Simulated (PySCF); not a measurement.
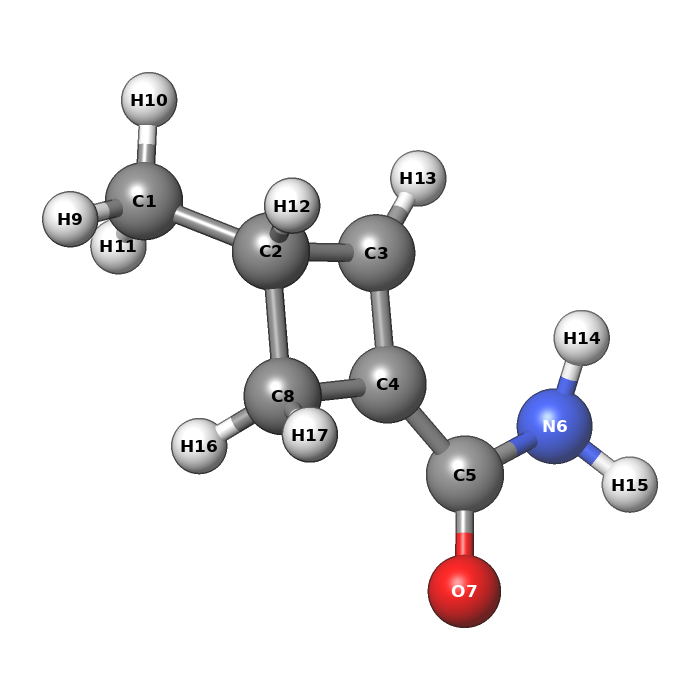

Charge −1, doublet. The computed structure is the end point of a GFN2-xTB optimisation. No frequency run is at hand to confirm it as a minimum. Level of theory: UKS B3LYP, pcH-1 on C H N O, non-relativistic (PySCF 2.14.0). Fermi-contact and spin-dipolar terms alone, no spin-orbit part.

**Which nucleus has the largest dipolar (anisotropic) hyperfine coupling?**

13C at C3: principal values −40.9, −39.7, 80.6 MHz.

List the isotropic and dipolar parts for the nuclei with the largest dipolar parts, one of each equivalent set.

```
atom  isotope  a_iso (MHz)  dipolar part (MHz)
  C3      13C         41.2  −40.9, −39.7, 80.6
  O7      17O        −17.1   −64.5, 31.6, 32.8
  C5      13C          1.9  −19.9, −16.6, 36.5
  C4      13C        −10.1  −15.5, −11.3, 26.8
 H13       1H        −33.2    −20.3, 1.7, 18.6
 H12       1H         43.2     −2.8, −2.4, 5.2
 H15       1H          7.4     −2.5, −1.4, 4.0
 H17       1H          2.0     −2.7, −1.1, 3.8
```

Time and hardware: the PySCF run behind this (17 atoms in its input) needed 83 s on one thread of Arm Neoverse V2, with a peak memory of 0.97 GiB. The host was shared with other jobs.
